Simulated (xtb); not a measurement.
# AuNH3Cl (SMILES [NH3]->[Au][Cl]) at GFN0-xTB

What is the electronic atomisation energy of AuNH3Cl at GFN0-xTB? 

Program for the calculation: xtb 6.7.1.

11 further runs of the same task are left out: 11 set aside as unsound or not needed.

### 1 Starting point

AuNH3Cl: 6 atoms, total charge 0, spin state singlet. SMILES: `[NH3]->[Au][Cl]`. The shape comes from GFN2-xTB, which is rough for such elements, and wasn't checked as a minimum.

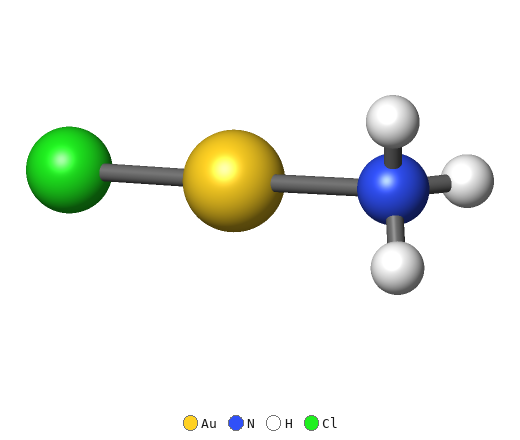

The structure, seen from a chosen angle (gold amber, nitrogen blue, hydrogen white, chlorine green).

### 2 Energy and forces at GFN0-xTB

input.inp reads:

```
$chrg 0
$spin 0
$end
```

start.xyz reads:

```xyz
6

Au    -0.015120     0.006560    -1.243190
N      0.002350     0.000520     0.915840
H     -0.410700     0.852180     1.278030
H      0.956210    -0.066010     1.251760
H     -0.522370    -0.790750     1.270410
Cl    -0.010370    -0.002510    -3.472840
```

Run with:

```console
$ xtb start.xyz --gfn 0 --grad --input input.inp > run.log 2> xtb.err
```

Standard output:

```text
* xtb version 6.7.1
[...]
          :  # basis functions                  30          :
[...]
          :  # electrons                        26          :
[...]
 Zeroth order Hamiltonian       ...        0 min,  0.000 sec ( 11.568%)
[...]
         ::                     SUMMARY                     ::
         :::::::::::::::::::::::::::::::::::::::::::::::::::::
         :: total energy             -13.765772297683 Eh    ::
         :: gradient norm              0.017307675192 Eh/a0 ::
         :: HOMO-LUMO gap              5.067594180147 eV    ::
         ::.................................................::
         :: H0 energy                -13.771523482454 Eh    ::
         :: repulsion energy           0.065250519330 Eh    ::
         :: electrostat energy        -0.058457582052 Eh    ::
         :: -> Gsolv                   0.000000000000 Eh    ::
         ::    -> Gsasa                0.000000000000 Eh    ::
         ::    -> Gshift               0.000000000000 Eh    ::
         :: dispersion energy         -0.001041752507 Eh    ::
         :: short-range corr.          0.000000000000 Eh    ::
         :: add. restraining           0.000000000000 Eh    ::
         :: total charge               0.000000000000 e     ::
         :::::::::::::::::::::::::::::::::::::::::::::::::::::
[...]
        13        2.0000           -0.4129949             -11.2382 (HOMO)
        14                         -0.2267642              -6.1706 (LUMO)
[...]
          | TOTAL ENERGY              -13.765772297683 Eh   |
          | GRADIENT NORM               0.017307675192 Eh/α |
          | HOMO-LUMO GAP               5.067594180147 eV   |
           -------------------------------------------------
[...]
```

Standard error:

```text
normal termination of xtb
```

Wall time 0.034 s (1 thread of Intel Xeon Platinum 8488C (Sapphire Rapids), shared host).

### 3 The Au atom: the energy at GFN0-xTB

xtb.inp reads:

```
$chrg 0
$spin 1
$end
```

in.coord reads:

```
$coord angs
     0.0000000     0.0000000     0.0000000  Au
$end
```

Run the same way, it converges to -4.79635 Eh (log not shown).

### 4 The Cl atom: a single-point energy at GFN0-xTB

coord reads:

```
$coord
      0.000000000000      0.000000000000      0.000000000000  cl
$end
```

Run the same way, it converges to -4.20497 Eh (log not shown).

### 5 The H atom: the energy at GFN0-xTB

mol.xyz reads:

```xyz
1

H      0.00000     0.00000     0.00000
```

Run the same way, it converges to -0.43814 Eh (log not shown).

### 6 The N atom: the energy at GFN0-xTB

coord reads:

```
$coord
      0.000000000000      0.000000000000      0.000000000000  n
$end
```

Run the same way, it converges to -2.65700 Eh (log not shown).

### 7 Outcome

At GFN0-xTB:

| quantity | value |
| --- | --- |
| molecule: total energy | -13.76577 Eh |
| molecule: dipole moment | 11.56 D |
| molecule: HOMO energy | -11.24 eV |
| molecule: LUMO energy | -6.17 eV |
| molecule: HOMO–LUMO gap | 5.07 eV |
| molecule: dispersion energy | -2.74 kJ/mol |
| molecule: largest force on an atom | 0.677 eV/Å |
| molecule: mean polarisability (D4 model) | 63.4 bohr³ |
| Au atom: total energy | -4.79635 Eh |
| Au atom: dipole moment | 0.00 D |
| Au atom: HOMO energy (partly filled) | -9.51 eV |
| Au atom: LUMO energy | -2.29 eV |
| Au atom: mean polarisability (D4 model) | 37.7 bohr³ |
| Cl atom: total energy | -4.20497 Eh |
| Cl atom: dipole moment | 0.00 D |
| Cl atom: HOMO energy (partly filled) | -12.37 eV |
| Cl atom: LUMO energy | -1.90 eV |
| Cl atom: mean polarisability (D4 model) | 14.7 bohr³ |
| H atom: total energy | -0.43814 Eh |
| H atom: dipole moment | 0.00 D |
| H atom: HOMO energy (partly filled) | -11.92 eV |
| H atom: mean polarisability (D4 model) | 5.0 bohr³ |
| N atom: total energy | -2.65700 Eh |
| N atom: dipole moment | 0.00 D |
| N atom: HOMO energy (partly filled) | -11.54 eV |
| N atom: mean polarisability (D4 model) | 7.5 bohr³ |
| electronic atomisation energy | 21.579 eV |

The method runs without spin polarisation, so open shells lack the exchange term that lowers high spin: such energies come out too high. The largest force (molecule) is 0.68 eV/Å: the shape isn't a stationary point for this species at this level. Taking the molecule apart into free atoms costs 21.58 eV (498 kcal/mol), before zero-point energy and without spin-orbit coupling. Tight-binding and semi-empirical models aren't fitted to free atoms, so this value can be far from the true one.
